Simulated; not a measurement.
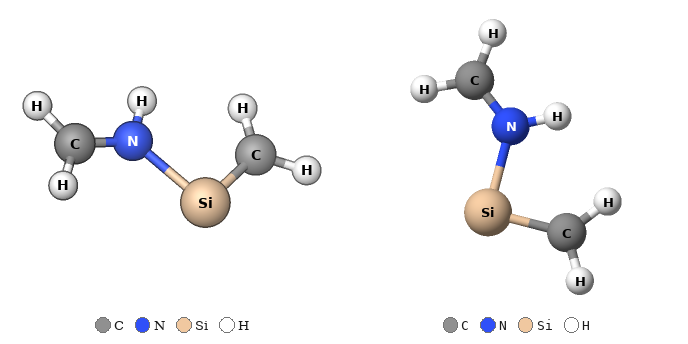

Figure made from data computed with an electronic-structure code.

Both panels show the same species.

Count the atoms of each element.

C₂H₅NSi, 9 atoms: 2 carbon, 5 hydrogen, 1 nitrogen and 1 silicon.

Which point group does it belong to?

Cs.

How many atoms are distinct by symmetry?

9: 1 C, 1 N, 1 Si, 1 C, 1 H, 1 H, 1 H, 1 H, 1 H.

The PBE0-D4/def2-TZVP run behind this (9 atoms in its input) took 33 s on 2 threads of Arm Neoverse V1. The host was shared with other jobs. The program was a development build.
